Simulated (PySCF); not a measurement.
Molecule: C₆H₇B, SMILES BC1=C[C@@H]2C=C[C@H]12.

```xyz
14

B      2.3662     0.0351     0.4168
C      0.8726    -0.2600     0.3253
C      0.1304    -1.3176    -0.0701
C     -1.1982    -0.6587     0.1688
C     -1.6451     0.2256    -0.9774
C     -0.9430     1.2782    -0.5693
C     -0.3750     0.5739     0.6372
H      3.1327    -0.7917     0.1047
H      2.7411     1.0729     0.8055
H      0.3670    -2.2908    -0.4627
H     -1.9490    -1.1701     0.7612
H     -2.2682     0.0047    -1.8236
H     -0.7672     2.2656    -0.9530
H     -0.4649     1.0323     1.6144
```

Vertical TDDFT excitations, ωB97X-D/def2-SVPD in PySCF 2.14.0, at a GFN2-xTB geometry (no frequency check), gas phase.

Where does it absorb, and how strongly?

Answer. The lowest singlet lies at 4.40 eV (282 nm, f = 0.007); the brightest of the first 8 is S6 at 6.61 eV (188 nm), f = 0.137, mainly HOMO → LUMO+1 (76 %). No singlet lies below 3.1 eV (beyond 400 nm), so at this level no vertical transition falls in the visible.


| state | E (eV) | λ (nm) | f | main character |
| --- | --- | --- | --- | --- |
| S1 | 4.40 | 282 | 0.007 | HOMO → LUMO (83 %) |
| S2 | 4.77 | 260 | 0.078 | HOMO−1 → LUMO (65 %) |
| S3 | 5.40 | 230 | 0.044 | HOMO−2 → LUMO (67 %) |
| S4 | 5.52 | 225 | 0.017 | HOMO−3 → LUMO (67 %) |
| S5 | 6.20 | 200 | 0.035 | HOMO−4 → LUMO (60 %) |
| S6 | 6.61 | 188 | 0.137 | HOMO → LUMO+1 (76 %) |
| S7 | 6.73 | 184 | 0.017 | HOMO−1 → LUMO+1 (74 %) |
| S8 | 6.97 | 178 | 0.022 | HOMO−5 → LUMO (77 %) |

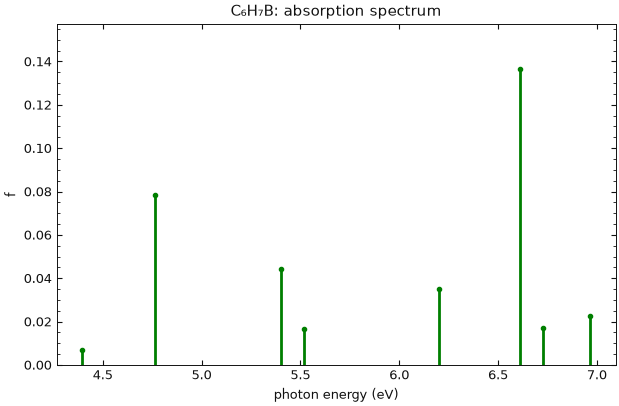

Only the first 8 singlet excitations are included.

Caveats: the tight-binding geometry is rougher than a DFT one and adds to the error; core orbitals are frozen in the response.

Timing: the TDDFT wB97X-D/def2-SVPD run behind this (14 atoms in its input) took 56 s on one thread of Arm Neoverse N1, with a peak memory of 0.81 GiB. The host was shared with other jobs.
